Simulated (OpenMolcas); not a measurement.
Pa⁴⁺: multiconfigurational calculation

System: Pa⁴⁺, among 6 point charges of −1.5 e at 2.76 Å, trigonal antiprism (D3d), axial distortion 0.88, whose field is part of the energies.
Method: state-averaged CASSCF, active space 1 electron in the shell 5f, basis ANO-RCC-VDZP, DKH2 scalar Hamiltonian, spin-orbit coupling by RASSI with atomic mean-field integrals (OpenMolcas).

**Log (extracts)**
```
--- SEWARD ---
Basis set label: PA.ANO-RCC...8S7P5D3F1G.

      Electronic valence basis set:
      ------------------
      Associated Effective Charge  91.000000 au
      Associated Actual Charge     91.000000 au
      Nuclear Model: Point charge

      Shell  nPrim  nBasis  Cartesian Spherical Contaminant
         s      27       8        X
         p      24       7        X
         d      18       5                 X
         f      14       3                 X
         g       6       1                 X
                  Relativistic Douglas-Kroll-Hess integrals:
                    - DKH order of Hamiltonian: 2
                    - DKH order of Properties : 0
                  Atomic mean-field integrals
--- RASSCF ---
Wave function specifications:
      -----------------------------

      Number of closed shell electrons          86
      Number of electrons in active shells       1
      Max number of holes in RAS1 space          0
      Max nr of electrons in RAS3 space          0
      Number of inactive orbitals               43
      Number of active orbitals                  7
      Number of secondary orbitals              34
      Spin quantum number                      0.5
      State symmetry                             2
Orbital specifications:
      -----------------------

      Symmetry species                           1   2
                                                ag  au
      Frozen orbitals                            0   0
      Inactive orbitals                         21  22
      Active orbitals                            0   7
      RAS1 orbitals                              0   0
      RAS2 orbitals                              0   7
      RAS3 orbitals                              0   0
      Secondary orbitals                        21  13
      Deleted orbitals                           0   0
      Number of basis functions                 42  42
      Number of CSFs                             7
      Number of root(s) required                 7
      Iter CI   SX   CI       RASSCF       Energy    max ROT     max BLB   max BLB  Level Ln srch  Step   QN
          iter iter root      energy       change     param      element    value   shift minimum  type update
 Nr of preliminary CI iterations:   1
      Total energies have been shifted. Add               -27000.00 au
        1   1    7    0  -182.23728465    0.00E+00  -1.57E-01*  22  32 2  2.30E-01*  0.17   0.00    SX    NO
        2   1    7    0  -182.32604443   -8.88E-02*  2.91E-02   18  31 1  5.89E-02*  0.31   0.00    SX    NO
        3   1    6    0  -182.33015002   -4.11E-03*  5.20E-03   22  32 2  1.35E-02*  0.29   0.00    SX    NO
        4   1    6    0  -182.33039086   -2.41E-04*  1.87E-03   18  31 1  3.02E-03*  0.29   0.00    SX    NO
        5   1    5    0  -182.33040724   -1.64E-05* -3.07E-04   22  32 2  1.00E-03*  0.29   0.99    QN   YES
        6   1    4    0  -182.33040867   -1.43E-06* -7.46E-05   21  28 2 -1.59E-04*  0.29   1.23    QN   YES
        7   1    4    0  -182.33040876   -9.39E-08*  2.74E-05   21  28 2 -5.24E-05   0.29   1.18    QN   YES
        8   1    4    0  -182.33040877   -9.43E-09  -8.54E-06   22  32 2 -2.65E-05   0.29   1.34    QN   YES
      Convergence after  8 iterations
        9   1    4    0  -182.33040877   -1.10E-09  -8.54E-06   22  32 2 -3.20E-06   0.29   1.34    QN   YES
      Natural orbitals and occupation numbers for root  1
      sym 2:   1.000000   0.000000   0.000000  -0.000000  -0.000000   0.000000  -0.000000
      Natural orbitals and occupation numbers for root  2
      sym 2:   0.000000   0.000000  -0.000000  -0.000000   0.000000   0.000000   1.000000
      Natural orbitals and occupation numbers for root  3
      sym 2:   0.000000  -0.000000   1.000000   0.000000   0.000000   0.000000   0.000000
::    RASSCF root number  1 Total energy: -27182.33724446
::    RASSCF root number  2 Total energy: -27182.33671593
::    RASSCF root number  3 Total energy: -27182.32938370
::    RASSCF root number  4 Total energy: -27182.32938370
::    RASSCF root number  5 Total energy: -27182.32699802
::    RASSCF root number  6 Total energy: -27182.32656780
::    RASSCF root number  7 Total energy: -27182.32656780
--- RASSI ---
SPIN-FREE ENERGIES:
  (Shifted by EMIN (a.u.) =     -27182.3372444622)

 SF State       Relative EMIN(au)   Rel lowest level(eV)    D:o, cm**(-1)      L_eff

     1             0.0000000000        0.0000000000              0.0000         3.0
     2             0.0005285325        0.0143821023            115.9995         3.0
     3             0.0078607612        0.2139022102           1725.2377         3.0
     4             0.0078607647        0.2139023033           1725.2384         3.0
     5             0.0102464431        0.2788199196           2248.8343         3.0
     6             0.0106766639        0.2905268258           2343.2569         3.0
     7             0.0106766666        0.2905268974           2343.2575         3.0
     Dipole printing threshold changed to   1.00000000E+00
Eigenvalues of complex Hamiltonian:
   -----------------------------------
  (Shifted by EMIN (a.u.) =     -27182.3372444622)

 SO State       Relative EMIN(au)   Rel lowest level(eV)    D:o, cm**(-1)     J-value

     1            -0.0152043483        0.0000000000              0.0000         1.2
     2            -0.0152043483        0.0000000000              0.0000         1.2
     3            -0.0077304952        0.2033739033           1640.3212         2.1
     4            -0.0077304952        0.2033739033           1640.3212         2.1
     5            -0.0069391244        0.2249082001           1814.0070         2.4
     6            -0.0069391244        0.2249082001           1814.0070         2.4
     7             0.0128423833        0.7631904469           6155.5461         1.5
     8             0.0128423833        0.7631904469           6155.5461         1.5
     9             0.0197325877        0.9506824595           7667.7711         2.8
    10             0.0197325877        0.9506824595           7667.7711         2.8
    11             0.0221328453        1.0159967958           8194.5668         3.2
    12             0.0221328453        1.0159967958           8194.5668         3.2
    13             0.0230159837        1.0400282171           8388.3933         3.3
    14             0.0230159837        1.0400282171           8388.3933         3.3
Weights of the five most important spin-orbit-free states for each spin-orbit state.

 SO State  Total energy (au)           Spin-free states, spin, and weights
 -------------------------------------------------------------------------------------------------------
    1        -0.015204       1 0.5  0.4606    2 0.5  0.4346    3 0.5  0.0483    4 0.5  0.0483    6 0.5  0.0028
    2        -0.015204       1 0.5  0.4606    2 0.5  0.4346    3 0.5  0.0483    4 0.5  0.0483    6 0.5  0.0028
    3        -0.007730       3 0.5  0.3124    4 0.5  0.3124    6 0.5  0.1876    7 0.5  0.1876    5 0.5  0.0000
    4        -0.007730       3 0.5  0.3124    4 0.5  0.3124    6 0.5  0.1876    7 0.5  0.1876    5 0.5  0.0000
    5        -0.006939       5 0.5  0.4092    7 0.5  0.2005    6 0.5  0.2005    4 0.5  0.0756    3 0.5  0.0756
    6        -0.006939       5 0.5  0.4092    7 0.5  0.2005    6 0.5  0.2005    4 0.5  0.0756    3 0.5  0.0756
    7         0.012842       1 0.5  0.4871    2 0.5  0.4751    5 0.5  0.0136    7 0.5  0.0062    6 0.5  0.0062
    8         0.012842       1 0.5  0.4871    2 0.5  0.4751    5 0.5  0.0136    7 0.5  0.0062    6 0.5  0.0062
    9         0.019733       3 0.5  0.3703    4 0.5  0.3703    5 0.5  0.0829    2 0.5  0.0620    1 0.5  0.0415
   10         0.019733       3 0.5  0.3703    4 0.5  0.3703    5 0.5  0.0829    2 0.5  0.0620    1 0.5  0.0415
   11         0.022133       6 0.5  0.3124    7 0.5  0.3124    4 0.5  0.1876    3 0.5  0.1876    5 0.5  0.0000
   12         0.022133       6 0.5  0.3124    7 0.5  0.3124    4 0.5  0.1876    3 0.5  0.1876    5 0.5  0.0000
```

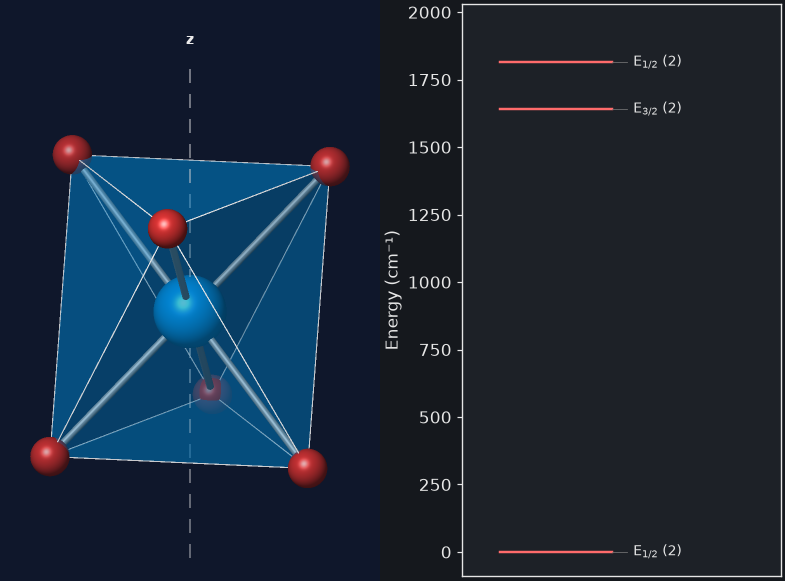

**Figure 1.** Pa⁴⁺ (5f) among 6 point charges of −1.5 e at 2.76 Å, arranged as: trigonal antiprism (D3d), axial distortion 0.88, with its levels. Labels give the representation in O, Td, D4 or D3 as the site allows (double group for half-integer spin) where it could be assigned and, in brackets, the degeneracy; spin-free states, where drawn, share the zero of the spin-orbit levels. The ground level is E₁/₂, a Kramers doublet, 100 % from states of spin multiplicity 2, effective J = 2.51, with |mJ| = 5/2 the largest share (97 %). Its principal g values are 0.06, 0.06 and 4.01, easy-axis. The next level lies at 1,640 cm⁻¹ (E₃/₂). The lowest J multiplet spreads over 1,810 cm⁻¹.

**Input**
```
&GATEWAY
Coord
1

Pa 0.0 0.0 0.0
Basis=ANO-RCC-VDZP
Group=XYZ
NoMove
AngMom=0.0 0.0 0.0
AMFI
XField
3 Angstrom 0
0.000000 2.056465 1.840802 -1.500000
1.780951 -1.028232 1.840802 -1.500000
1.780951 1.028232 -1.840802 -1.500000
&SEWARD
&RASSCF
FileOrb=start.orb
Symmetry=2
Spin=2
nActEl=1 0 0
Inactive=21 22
Ras2=0 7
CIRoot=7 7 1
SDav=7
CIMx=300
Iter=120 100
PrWF=0.3
OrbListing=Nothing
MaxOrb=0
>>> COPY $Project.JobIph JOB001
&RASSI
NrOfJobIphs=1 7
1 2 3 4 5 6 7
IphNames
JOB001
EJob
SpinOrbit
DIPRint=1.0
SOCoupling=1000.0
Subsets=2
Property=9
'ANGMOM' 1 'ANGMOM' 2 'ANGMOM' 3 'MLTPL  1' 1 'MLTPL  1' 2 'MLTPL  1' 3
'AMFI' 1 'AMFI' 2 'AMFI' 3
SOProperty=3
'ANGMOM' 1 'ANGMOM' 2 'ANGMOM' 3
```

The file start.orb holds starting orbitals from an earlier step. A driver script formed the levels outside the program, from RASSI's spin-orbit matrix and the active-space energies, averaged over the components of each term or state.

Command:
```bash
OMP_NUM_THREADS=1 MOLCAS_MEM=2252 MOLCAS_PROJECT=a pymolcas a.inp > a.log  # once for each step of the input, in one work folder
```

**Summary**

```
                                 quantity                      value
                                  outcome                  converged
      energy of the lowest spin-free term       −27182.33724 hartree
    energy of the lowest spin-orbit level       −27182.35245 hartree
largest spread among components of a term                   0.0 cm⁻¹
                                 hardware  1 CPU thread, shared host
                                wall time                      2.3 s
```

**Notes**

Limits: point charges have no covalency.
